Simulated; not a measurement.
# La on Cu(100): change of the work function

How does one ordered layer of La (hollow site) change the work function of Cu(100), and what dipole does each adsorbate carry?

Method: plane-wave DFT, PBE, built-in PAW, in the first sound run; inputs show where later runs differ.

## (1) Set-up

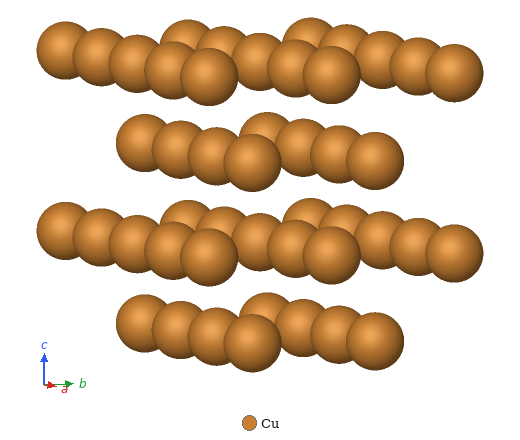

The cell as given, from the side, with the c axis up (copper orange). 4×2×1 cells are drawn. Some periodic images of atoms are drawn too.

The cell holds 4 atoms: 4 Cu. Its edges and angles: a = 2.553 Å, b = 2.553 Å, c = 23.415 Å, α = 90.0°, β = 90.0°, γ = 90.0°. Vacuum lies along c.

Coordinates:

```cif
data_structure
_symmetry_space_group_name_H-M 'P 1'
_symmetry_Int_Tables_number 1
_cell_length_a 2.5527
_cell_length_b 2.5527
_cell_length_c 23.4150
_cell_angle_alpha 90.000
_cell_angle_beta 90.000
_cell_angle_gamma 90.000
_cell_volume 152.57
loop_
_atom_site_label
_atom_site_type_symbol
_atom_site_fract_x
_atom_site_fract_y
_atom_site_fract_z
_atom_site_occupancy
Cu1 Cu 0.50000 0.50000 0.38437 1
Cu2 Cu 0.00000 0.00000 0.46146 1
Cu3 Cu 0.50000 0.50000 0.53854 1
Cu4 Cu 0.00000 0.00000 0.61563 1
```

## (2) The clean slab

The bare slab comes first, as the zero from which every change is counted. The two lowest layers are held at bulk places and the upper ones relax. The dipole correction removes the false field that a one-sided slab makes across the periodic vacuum, so each face gets a flat vacuum level of its own.

Input file input.yaml:

```yaml
crystal:
  lattice:
    - [2.5526554801, 0.0, 0.0]
    - [0.0, 2.5526554801, 0.0]
    - [0.0, 0.0, 23.415]
  atoms:
    - { symbol: Cu, position: [0.5, 0.5, 0.3843689942] }
    - { symbol: Cu, position: [0.0, 0.0, 0.4614563314] }
    - { symbol: Cu, position: [0.5, 0.5, 0.5385436686] }
    - { symbol: Cu, position: [0.0, 0.0, 0.6156310058] }
kpoints:
  mp_grid: { grid: [12, 12, 1] }
hamiltonian:
  xc: pbe
scf:
  occupations: { method: fermi_dirac, width: 0.1 }
  convergence: { dr2_threshold: 1.0e-08 }
efield:
  axis: 3
  dipole_correction: true
  ramp_position: 0.97
  ramp_width: 0.06
relax:
  f_tol: 0.02
  max_steps: 60
  constraints: [{ sites: [0, 1] }]
output:
  write_potential: true
  write_density: true
  volumetric_format: npy
```

Command:

```sh
$ dft run input.yaml --threads 4 --pin off --max-ram 6144MiB --backend cpu --events-out ev --progress --plain --runs-dir out
```

Numbers of over 12 decimals in the logs are rounded to 6 here.

The program printed:

```text
Engine: dft, aarch64-unknown-linux-gnu
Pseudopotentials: kind: paw
Pseudopotential: Cu, paw, valence charge 19, recommended cutoff 420 eV (normal), Cu.paw
Functional definition: PBE
  parameter kappa = 0.804
  parameter beta = 0.066725
  exchange = pbe_x(kappa = kappa, mu = beta*pi^2/3)
  correlation = pbe_c(beta = beta)
Crystal: 4 atoms, lattice volume = 152.573 Å³
Basis set: ecut = 420 eV, 3011 PW (Γ), exchange–correlation on 36×36×320 points (8 copies of the dense FFT grid, shifted against one another)
Bands: 46, of which v1, the nominal top of the filled ones, is band 38 counted from 1 (37 counted from 0)
Symmetry: 8 space group operations
k-points: 28 of 144
Non-local potential: Cu, projectors of the file, l = 0: 3, l = 1: 2, l = 2: 3, l = 3: 1
PAW form: soft (Blöchl's): semilocal exchange-correlation on the pseudo side does not see the compensation charge
PAW one-centre angular grid: Cu, 590 points (default); XC on 64 Gauss nodes
Initial density: superposition of atomic densities (neutral atoms: chi_scale 0, normalization atom), corrected by the library's trained network
Initial wavefunctions: pseudopotential atomic-orbital guess
Functional: x = pbe(κ = 0.804, μ = 0.219515), c = pbe(β = 0.066725)
SCF iter   1: F=—  HF=-26499.487320 eV  |F-HF|=—  |Δ(HF+E_count)|=         —  Δρ=1.44e-3  dr2=1.11e-2  ethr=1.77e-3  p=-0.000 e·Å  D=-7.17e-15 V/Å  ΔV_dip=0.00 eV  dr2_dipole=9.36e-9  V_vac-E_F(+/−)=4.49/4.49 eV  ⟨swp⟩=8.7  Hψ=5648  notcnv=0  defer=4
efield: sawtooth ramp at fractional position 0.9700 (set: `efield.ramp_position`, or a place that a band, a saddle search or an elastic batch's reference lends), width 0.0600; the density the first Hamiltonian is built on has a dipole p = -0.000 e·Å; the dipole correction subtracts the counter field D = -7.17e-15 V/Å, which shifts the + side's vacuum level by +0.00 eV against the − side's; the planar-averaged density in the ramp window peaks in size at 3.2e-5 e/Å³
preconditioner: auto → LDOS  [metal: Δε(μ)=0.060 eV  Ē_g=8.062 eV  σ=0.100 eV  W_gap=0.15  n_scr=18 (ndim 8)  ℏωp=19.9 eV  f_vac=0.639  D(μ)=1.29/eV (n_scr^D=8)  β→1.0]
SCF iter   2: F=—  HF=-26499.492238 eV  |F-HF|=—  |Δ(HF+E_count)|=   4.92e-3  Δρ=1.83e-3  dr2=4.23e-3  ethr=1.46e-5  p=-0.000 e·Å  D=-6.15e-6 V/Å  ΔV_dip=0.00 eV  dr2_dipole=9.00e-8  V_vac-E_F(+/−)=4.58/4.58 eV  ⟨swp⟩=2.9  Hψ=2867  notcnv=0  defer=39
SCF iter   3: F=—  HF=-26499.491942 eV  |F-HF|=—  |Δ(HF+E_count)|=   2.96e-4  Δρ=1.46e-3  dr2=1.64e-3  ethr=5.57e-6  p=-0.000 e·Å  D=-3.99e-5 V/Å  ΔV_dip=0.00 eV  dr2_dipole=2.09e-7  V_vac-E_F(+/−)=4.57/4.57 eV  ⟨swp⟩=2.5  Hψ=2210  notcnv=0  defer=39
SCF iter   4: F=—  HF=-26499.491516 eV  |F-HF|=—  |Δ(HF+E_count)|=   4.26e-4  Δρ=1.91e-4  dr2=1.24e-4  ethr=2.16e-6  p=0.000 e·Å  D=2.29e-5 V/Å  ΔV_dip=-0.00 eV  dr2_dipole=3.77e-9  V_vac-E_F(+/−)=4.57/4.57 eV  ⟨swp⟩=2.0  Hψ=1832  notcnv=0  defer=39
SCF iter   5: F=—  HF=-26499.491529 eV  |F-HF|=—  |Δ(HF+E_count)|=   1.21e-5  Δρ=1.10e-4  dr2=2.44e-5  ethr=1.63e-7  p=-0.000 e·Å  D=-1.13e-5 V/Å  ΔV_dip=0.00 eV  dr2_dipole=1.50e-9  V_vac-E_F(+/−)=4.58/4.58 eV  ⟨swp⟩=2.1  Hψ=1761  notcnv=0  defer=39
SCF iter   6: F=—  HF=-26499.491521 eV  |F-HF|=—  |Δ(HF+E_count)|=   7.22e-6  Δρ=1.05e-4  dr2=1.04e-5  ethr=3.21e-8  p=0.000 e·Å  D=2.18e-5 V/Å  ΔV_dip=-0.00 eV  dr2_dipole=1.21e-8  V_vac-E_F(+/−)=4.58/4.58 eV  ⟨swp⟩=2.0  Hψ=1843  notcnv=0  defer=39
SCF iter   7: F=—  HF=-26499.491516 eV  |F-HF|=—  |Δ(HF+E_count)|=   4.87e-6  Δρ=2.78e-5  dr2=8.10e-7  ethr=1.37e-8  p=0.000 e·Å  D=4.93e-6 V/Å  ΔV_dip=-0.00 eV  dr2_dipole=2.35e-11  V_vac-E_F(+/−)=4.58/4.58 eV  ⟨swp⟩=2.1  Hψ=1738  notcnv=0  defer=39
SCF iter   8: F=—  HF=-26499.491526 eV  |F-HF|=—  |Δ(HF+E_count)|=   9.89e-6  Δρ=2.02e-5  dr2=4.10e-7  ethr=1.07e-9  p=0.000 e·Å  D=3.52e-6 V/Å  ΔV_dip=-0.00 eV  dr2_dipole=2.39e-9  V_vac-E_F(+/−)=4.58/4.58 eV  ⟨swp⟩=2.0  Hψ=1851  notcnv=0  defer=39
SCF iter   9: F=—  HF=-26499.491526 eV  |F-HF|=—  |Δ(HF+E_count)|=   1.27e-7  Δρ=8.57e-6  dr2=8.09e-8  ethr=5.39e-10  p=0.000 e·Å  D=5.31e-7 V/Å  ΔV_dip=-0.00 eV  dr2_dipole=3.70e-10  V_vac-E_F(+/−)=4.58/4.58 eV  ⟨swp⟩=2.0  Hψ=1812  notcnv=0  defer=39
SCF iter  10: F=-26499.491526 eV  HF=-26499.491526 eV  |F-HF|=5.54e-8  |Δ(HF+E_count)|=   3.77e-8  Δρ=1.16e-6  dr2=1.63e-9  ethr=1.32e-11  p=0.000 e·Å  D=2.44e-7 V/Å  ΔV_dip=-0.00 eV  dr2_dipole=7.46e-12  V_vac-E_F(+/−)=4.58/4.58 eV  ⟨swp⟩=8.1  Hψ=9221  notcnv=0
SCF 1 converged in 10 iterations: F = -26499.491526 eV  dr2 = 1.63e-9
  greatest PAW one-centre occupation: 1.000 electrons in one spin orbital (limit 2), on the Cu atom at site 3 (counted from 0), in its partial waves of l = 0
relax step   1: F+E_penalty+E_count = -26499.49152650 eV  Δ(F+E_penalty+E_count) = +0.000e0 eV  max|allowed force component| = 2.181e-1 eV/Å  Δτ_max = 0.0000 Å  (10 SCF iters, accepted)
Initial density: handed on by an earlier stage of this run
Initial wavefunctions: those handed on with the density
iter 1 solved again at ethr=4.94e-7 eV; its pass at ethr=3.10e-3 eV (dr2=3.76e-4 eV) is discarded
SCF iter   1: F=—  HF=-26499.493638 eV  |F-HF|=—  |Δ(HF+E_count)|=         —  Δρ=7.18e-4  dr2=3.81e-4  ethr=4.94e-7  p=0.000 e·Å  D=6.52e-7 V/Å  ΔV_dip=-0.00 eV  dr2_dipole=5.33e-7  V_vac-E_F(+/−)=4.58/4.58 eV  ⟨swp⟩=2.8  Hψ=4247  notcnv=0  defer=52
efield: sawtooth ramp at fractional position 0.9700 (set: `efield.ramp_position`, or a place that a band, a saddle search or an elastic batch's reference lends), width 0.0600; the density the first Hamiltonian is built on has a dipole p = 0.000 e·Å; the dipole correction subtracts the counter field D = 6.52e-7 V/Å, which shifts the + side's vacuum level by -0.00 eV against the − side's; the planar-averaged density in the ramp window peaks in size at 2.3e-5 e/Å³
preconditioner: auto → LDOS  [metal: Δε(μ)=0.090 eV  Ē_g=8.129 eV  σ=0.100 eV  W_gap=0.22  n_scr=18 (ndim 8)  ℏωp=19.9 eV  f_vac=0.638  D(μ)=1.28/eV (n_scr^D=8)  β→1.0]
SCF iter   2: F=—  HF=-26499.493457 eV  |F-HF|=—  |Δ(HF+E_count)|=   1.81e-4  Δρ=1.93e-4  dr2=8.92e-5  ethr=4.94e-7  p=0.000 e·Å  D=2.69e-4 V/Å  ΔV_dip=-0.01 eV  dr2_dipole=1.27e-5  V_vac-E_F(+/−)=4.58/4.58 eV  ⟨swp⟩=2.1  Hψ=2198  notcnv=0  defer=52
SCF iter   3: F=—  HF=-26499.493455 eV  |F-HF|=—  |Δ(HF+E_count)|=   2.54e-6  Δρ=1.84e-4  dr2=3.53e-5  ethr=1.17e-7  p=0.000 e·Å  D=1.03e-4 V/Å  ΔV_dip=-0.00 eV  dr2_dipole=5.88e-7  V_vac-E_F(+/−)=4.58/4.58 eV  ⟨swp⟩=2.0  Hψ=1859  notcnv=0  defer=52
SCF iter   4: F=—  HF=-26499.493464 eV  |F-HF|=—  |Δ(HF+E_count)|=   9.09e-6  Δρ=9.12e-5  dr2=8.65e-6  ethr=4.64e-8  p=0.000 e·Å  D=1.63e-4 V/Å  ΔV_dip=-0.00 eV  dr2_dipole=1.04e-7  V_vac-E_F(+/−)=4.58/4.58 eV  ⟨swp⟩=2.0  Hψ=1849  notcnv=0  defer=52
SCF iter   5: F=—  HF=-26499.493458 eV  |F-HF|=—  |Δ(HF+E_count)|=   5.47e-6  Δρ=2.20e-5  dr2=5.03e-7  ethr=1.14e-8  p=0.000 e·Å  D=1.56e-4 V/Å  ΔV_dip=-0.00 eV  dr2_dipole=1.16e-8  V_vac-E_F(+/−)=4.58/4.58 eV  ⟨swp⟩=2.0  Hψ=1786  notcnv=0  defer=52
SCF iter   6: F=—  HF=-26499.493458 eV  |F-HF|=—  |Δ(HF+E_count)|=   2.31e-7  Δρ=1.23e-5  dr2=1.50e-7  ethr=6.61e-10  p=0.000 e·Å  D=1.63e-4 V/Å  ΔV_dip=-0.00 eV  dr2_dipole=2.72e-9  V_vac-E_F(+/−)=4.58/4.58 eV  ⟨swp⟩=2.0  Hψ=1850  notcnv=0  defer=52
SCF iter   7: F=-26499.493458 eV  HF=-26499.493458 eV  |F-HF|=7.54e-9  |Δ(HF+E_count)|=   8.22e-8  Δρ=2.24e-6  dr2=5.35e-9  ethr=1.32e-11  p=0.000 e·Å  D=1.65e-4 V/Å  ΔV_dip=-0.00 eV  dr2_dipole=5.96e-12  V_vac-E_F(+/−)=4.58/4.58 eV  ⟨swp⟩=8.1  Hψ=9419  notcnv=0
SCF 2 converged in 7 iterations: F = -26499.493458 eV  dr2 = 5.35e-9
  greatest PAW one-centre occupation: 1.000 electrons in one spin orbital (limit 2), on the Cu atom at site 0 (counted from 0), in its partial waves of l = 0
relax step   2: F+E_penalty+E_count = -26499.49345845 eV  Δ(F+E_penalty+E_count) = -1.932e-3 eV  max|allowed force component| = 1.395e-1 eV/Å  Δτ_max = 0.0117 Å  (7 SCF iters, accepted)
SCF iter   1: F=—  HF=-26499.495286 eV  |F-HF|=—  |Δ(HF+E_count)|=         —  Δρ=1.19e-3  dr2=9.92e-4  ethr=1.36e-5  p=0.000 e·Å  D=1.65e-4 V/Å  ΔV_dip=-0.00 eV  dr2_dipole=3.18e-9  V_vac-E_F(+/−)=4.58/4.58 eV  ⟨swp⟩=3.2  Hψ=3121  notcnv=0  defer=52
efield: sawtooth ramp at fractional position 0.9700 (set: `efield.ramp_position`, or a place that a band, a saddle search or an elastic batch's reference lends), width 0.0600; the density the first Hamiltonian is built on has a dipole p = 0.000 e·Å; the dipole correction subtracts the counter field D = 1.65e-4 V/Å, which shifts the + side's vacuum level by -0.00 eV against the − side's; the planar-averaged density in the ramp window peaks in size at 2.2e-5 e/Å³
preconditioner: auto → LDOS  [metal: Δε(μ)=0.088 eV  Ē_g=8.129 eV  σ=0.100 eV  W_gap=0.21  n_scr=18 (ndim 8)  ℏωp=19.9 eV  f_vac=0.638  D(μ)=1.29/eV (n_scr^D=8)  β→1.0]
SCF iter   2: F=—  HF=-26499.494837 eV  |F-HF|=—  |Δ(HF+E_count)|=   4.49e-4  Δρ=3.85e-4  dr2=2.55e-4  ethr=1.31e-6  p=0.000 e·Å  D=5.86e-4 V/Å  ΔV_dip=-0.01 eV  dr2_dipole=3.47e-5  V_vac-E_F(+/−)=4.57/4.58 eV  ⟨swp⟩=2.0  Hψ=2546  notcnv=0  defer=52
SCF iter   3: F=—  HF=-26499.494808 eV  |F-HF|=—  |Δ(HF+E_count)|=   2.90e-5  Δρ=4.05e-4  dr2=1.71e-4  ethr=3.36e-7  p=0.000 e·Å  D=4.58e-4 V/Å  ΔV_dip=-0.01 eV  dr2_dipole=3.20e-6  V_vac-E_F(+/−)=4.57/4.58 eV  ⟨swp⟩=2.2  Hψ=2080  notcnv=0  defer=52
SCF iter   4: F=—  HF=-26499.494790 eV  |F-HF|=—  |Δ(HF+E_count)|=   1.79e-5  Δρ=6.85e-5  dr2=6.36e-6  ethr=2.25e-7  p=0.000 e·Å  D=4.56e-4 V/Å  ΔV_dip=-0.01 eV  dr2_dipole=2.50e-7  V_vac-E_F(+/−)=4.57/4.58 eV  ⟨swp⟩=2.0  Hψ=1803  notcnv=0  defer=52
SCF iter   5: F=—  HF=-26499.494796 eV  |F-HF|=—  |Δ(HF+E_count)|=   5.89e-6  Δρ=2.59e-5  dr2=9.68e-7  ethr=8.37e-9  p=0.000 e·Å  D=4.76e-4 V/Å  ΔV_dip=-0.01 eV  dr2_dipole=9.09e-8  V_vac-E_F(+/−)=4.57/4.58 eV  ⟨swp⟩=2.9  Hψ=1991  notcnv=0  defer=52
SCF iter   6: F=—  HF=-26499.494796 eV  |F-HF|=—  |Δ(HF+E_count)|=   1.95e-7  Δρ=7.50e-6  dr2=6.43e-8  ethr=1.27e-9  p=0.000 e·Å  D=4.75e-4 V/Å  ΔV_dip=-0.01 eV  dr2_dipole=4.68e-9  V_vac-E_F(+/−)=4.57/4.58 eV  ⟨swp⟩=2.0  Hψ=1717  notcnv=0  defer=52
SCF iter   7: F=—  HF=-26499.494796 eV  |F-HF|=—  |Δ(HF+E_count)|=   2.24e-7  Δρ=3.82e-6  dr2=1.47e-8  ethr=1.32e-11  p=0.000 e·Å  D=4.89e-4 V/Å  ΔV_dip=-0.01 eV  dr2_dipole=1.12e-10  V_vac-E_F(+/−)=4.57/4.58 eV  ⟨swp⟩=9.8  Hψ=9000  notcnv=0
SCF iter   8: F=—  HF=-26499.494796 eV  |F-HF|=—  |Δ(HF+E_count)|=   7.58e-8  Δρ=3.61e-6  dr2=1.52e-8  ethr=1.32e-11  p=0.000 e·Å  D=4.94e-4 V/Å  ΔV_dip=-0.01 eV  dr2_dipole=3.73e-10  V_vac-E_F(+/−)=4.57/4.58 eV  ⟨swp⟩=9.1  Hψ=8387  notcnv=0
SCF iter   9: F=-26499.494796 eV  HF=-26499.494796 eV  |F-HF|=1.35e-9  |Δ(HF+E_count)|=   1.27e-8  Δρ=1.23e-6  dr2=2.58e-9  ethr=1.32e-11  p=0.000 e·Å  D=4.96e-4 V/Å  ΔV_dip=-0.01 eV  dr2_dipole=1.02e-10  V_vac-E_F(+/−)=4.57/4.58 eV  ⟨swp⟩=6.8  Hψ=8438  notcnv=0
SCF 3 converged in 9 iterations: F = -26499.494796 eV  dr2 = 2.58e-9
relax step   3: F+E_penalty+E_count = -26499.49479638 eV  Δ(F+E_penalty+E_count) = -1.338e-3 eV  max|allowed force component| = 2.096e-3 eV/Å  Δτ_max = 0.0196 Å  (9 SCF iters, accepted)
NSCF: frozen V_eff on 28 k-points
the band table was solved once a step of the walk had ended and its energy, with any forces and stress, was formed, with the checks that follow a solve (6802 applications of the Hamiltonian). They found nothing against the state; the energy, forces and stress were not computed again (output.eigenvalues in the input reference)
WARN: The output density's exchange-correlation potential varies sharply where the density is thin. Do not read a vacuum level from v_tot or v_xc, or from such a field of the output density. On a cell that repeats whose density bears no net charge and no dipole along the vacuum's axis use v_es (v_loc + v_h of the components); under efield.dipole_correction with no amplitude use v_es + v_field, which holds any externa [...]
SCF converged after 9 iterations
Free energy (F): -26499.494796 eV
Harris-Foulkes:  -26499.494796 eV  (|F-HF|=1.35e-9)
Internal energy: -26499.450325 eV  (E = F + TS)
E sigma→0 (E₀):  -26499.472561 eV
Entropy (-TS):   -0.044472 eV (-11.118 meV/atom)
Fermi energy:    2.077824 eV
Dipole field:    D = 0.000480 V/Å  (p = 0.000405 e·Å, saw-weighted, corrected)
Work function:   Φ+ = 4.5707 eV   Φ− = 4.5819 eV
Levels:          The Fermi level and band energies are counted from a zero that moves with the ramp; work functions are not
--- Per-component energies (eV) ---
  E_band       = -2536.166477
  E_kinetic    = 1198.309528
  E_local      = -168854.315694  (includes V_loc(G=0)·N_el)
  E_nonlocal   = 1567.140430
  E_hartree    = 82915.850215
  E_xc         = -355.051919
  E_vxc        = -457.887175  (∫ρ·V_xc dr)
  E_paw        = -6658.907342  (= ΣΔE_a)
  E_vpaw       = -1821.114883  (= ΣTr[D̂ρ^β])
  E_aug_tail   = 0.001125  (compensation charges beyond the density's cutoff)
  E_efield     = 0.000000  (sawtooth field / dipole correction)
  E_vefield    = -0.000313  (∫n·V_field dr)
  E_ewald      = 63687.523332
  E_smearing   = -0.044472  (= −TS)
  E_closure    = -0.000000  (closes the sum)
  Σ components = -26499.494796   (vs F -26499.494796, Δ=0.00e0)
--- Forces (eV/Å), atoms counted from 1 ---
  atom   1  Cu    -0.00000000     0.00000000     0.10441416
  atom   2  Cu    -0.00000000     0.00000000    -0.10661276
  atom   3  Cu     0.00000000     0.00000000     0.00010983
  atom   4  Cu    -0.00000000     0.00000000     0.00209595
  max |Σ_I F_I| component: 7.18e-6 eV/Å
--- Band table (eV; the first three rows and the last of 28) ---
  k-point 0: bands = [... 34 lower, 0.3997, 0.6183, 0.6474, 0.6474, 0.6479, 1.6164, 3.1949, 6.4525, ... 4 higher]
  k-point 1: bands = [... 34 lower, 0.4671, 0.5052, 0.5494, 0.6055, 0.6780, 1.9009, 3.5303, 6.6065, ... 4 higher]
  k-point 2: bands = [... 34 lower, 0.4625, 0.4862, 0.5546, 0.6159, 0.6727, 2.5350, 4.3478, 7.0666, ... 4 higher]
  k-point 27: bands = [... 34 lower, 1.0039, 1.0231, 4.5597, 4.5597, 6.7457, 6.7457, 9.5125, 9.5174, ... 4 higher]
--- Relaxed structure (3 steps of the walk, 3 accepted, 0 SCFs on fresh bases) ---
  F+E_penalty+E_count = -26499.49479638 eV   max|allowed force component| = 2.096e-3 eV/Å
  atoms:
    - { symbol: Cu, position: [0.5, 0.5, 0.384369] }
    - { symbol: Cu, position: [0.0, 0.0, 0.461456] }
    - { symbol: Cu, position: [0.5, 0.5, 0.539882] }
    - { symbol: Cu, position: [0, 0.0, 0.615758] }
```

Run time: 15 s. Hardware: 4 threads of Arm Neoverse V2, shared host; peak memory 0.5 GiB; 58 s of CPU time.

Relaxation path:

```csv
step,energy less that of the first step (eV),largest force component (eV/Å)
1,0.0000,0.2181
2,-0.0019,0.1395
3,-0.0033,0.0021
```

The run keeps the 8 symmetry operations that it works with, so distortions that break them were not tested.

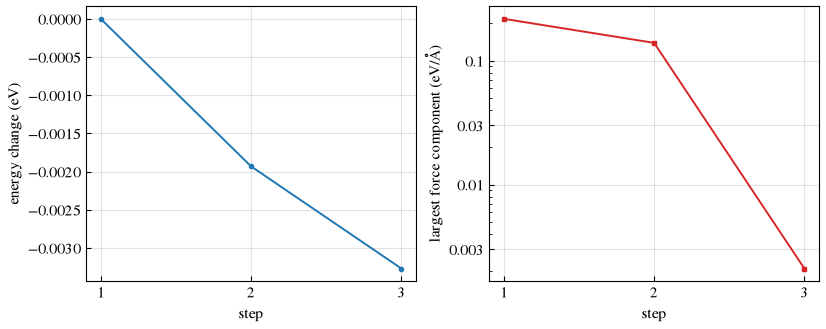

Energy and largest force along the relaxation.

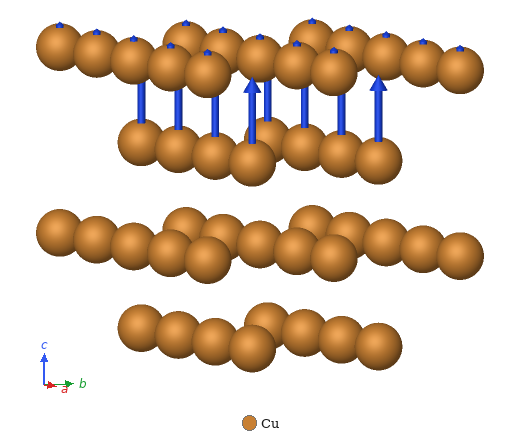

Displacements in the relaxation, exaggerated; the longest in the cell stands for 0.03 Å. 4×2×1 cells are drawn. Some periodic images of atoms are drawn too.

The atoms that moved most (Å):

```csv
atom,dx,dy,dz,length
Cu3,0.000,0.000,0.031,0.031
```

The relaxed structure:

```xyz
4
Lattice="2.5527 0.0000 0.0000 0.0000 2.5527 0.0000 0.0000 0.0000 23.4150" Properties=species:S:1:pos:R:3
Cu    1.2763    1.2763    9.0000
Cu    0.0000    0.0000   10.8050
Cu    1.2763    1.2763   12.6413
Cu    0.0000    0.0000   14.4180
```

Numbers from this step:

- energy at zero smearing: -26499.4726 eV
- work function, upper face: 4.571 eV
- dipole along the normal: 4.05e-4 e·Å

Running mean over 1.805 Å of the planar mean; the ramp of the sawtooth is left out. Table of electron's electrostatic potential energy less the Fermi level by z:

```csv
z (Å),electron's electrostatic potential energy less the Fermi level (eV)
3,4.58
4,4.58
5,4.58
6,4.54
7,4.10
8,-1.44
9,-8.30
10,-8.72
11,-8.72
12,-8.55
13,-8.94
14,-8.80
15,-5.53
16,3.08
17,4.46
18,4.56
19,4.57
20,4.57
```

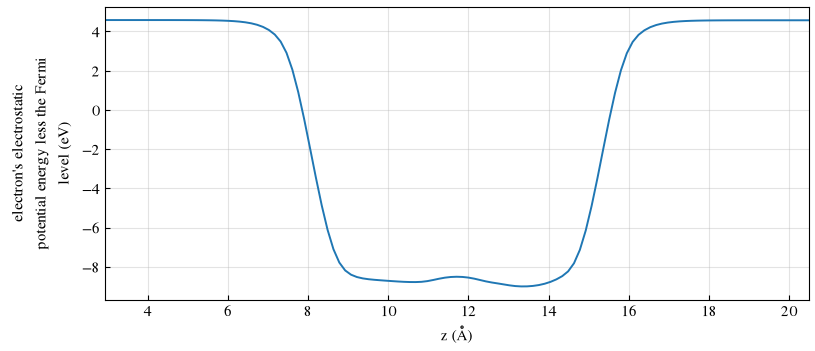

Electron's electrostatic potential energy less the Fermi level, plotted against z.

The relaxation took 3 steps and lowered the energy by 0.0033 eV; the largest force on the free atoms ends at 0.0021 eV/Å.

The work function of the upper face is 4.57 eV.

[end of part 1 of 5]

[Logs are printed without paths, hosts, clocks, repeated set-up lines and the standing remarks that a program may print on its own settings, such as how far it seeks lower states.]

[Hosts, paths, dates, database ids (printed as entryN), source tags and the programs' standing remarks are cut or masked in the printed files.]

[Maps of the electrostatic potential energy from the program leave out the sawtooth potential of an applied field or a dipole correction, so their vacuum need not be flat; planar profiles and work functions include it.]
